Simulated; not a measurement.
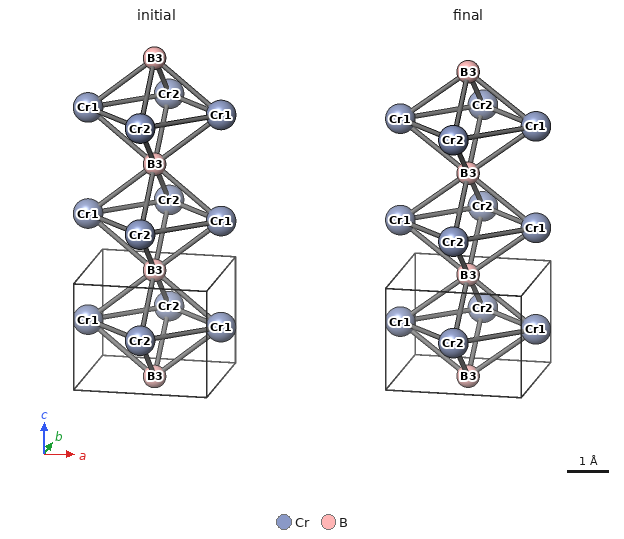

The structure of solid Cr$_{2}$B (a generated structure, set up in P4/mmm) (coarse preliminary run) before (left) and after (right) a relaxation, at one scale.

Style: ball-and-stick. Shown: the cell of the calculation, repeated 1 × 1 × 3 with one cell outlined, slightly off an axis.

Level of theory: DFT PBE, scalar-relativistic, plane waves, PAW. Settings: plane-wave cutoff 420 eV; k-point mesh 6 × 6 × 6; occupations gaussian; smearing width 0.1 eV; no spin polarisation; cell and atoms relaxed; force threshold 0.04 eV/Å; at most 70 steps.

> What changed between the two?

The energy falls by 5.9 meV per atom in 4 accepted moves (5 points after the start). All forces vanish by symmetry, so only the cell relaxes. Pressure: −0.94 GPa at the start and 0.04 GPa at the end. The SCF was repeated once at an unchanged geometry on a basis and grid sized afresh for the cell, which shifted the energy by 0.1 meV per atom at most. No atom moves by more than 0.005 Å relative to the cell. The volume changes by −0.6 %, with a = b 3.402 → 3.468 Å (+1.9 %), c 2.747 → 2.627 Å (−4.4 %). Some distances before and after: Cr1–Cr1 2.747 → 2.627 Å, Cr1–Cr2 2.406 → 2.452 Å, Cr1–B3 2.186 → 2.175 Å. The space group stays P4/mmm (No. 123).

Limits of the set-up: the k-point mesh is coarse for a cell with partly filled bands.

Time and hardware: the PBE cell relaxation behind this (3 atoms in its input) needed 11 s (wall time) on one thread of Intel Xeon at 2.7 GHz, with a peak memory of 0.35 GiB. Command: `dft run input.yaml --threads 1 --pin off --max-ram 2560MiB --backend cpu --events-out ev --progress --plain --runs-dir out`. The host was shared, and the program was a development build.
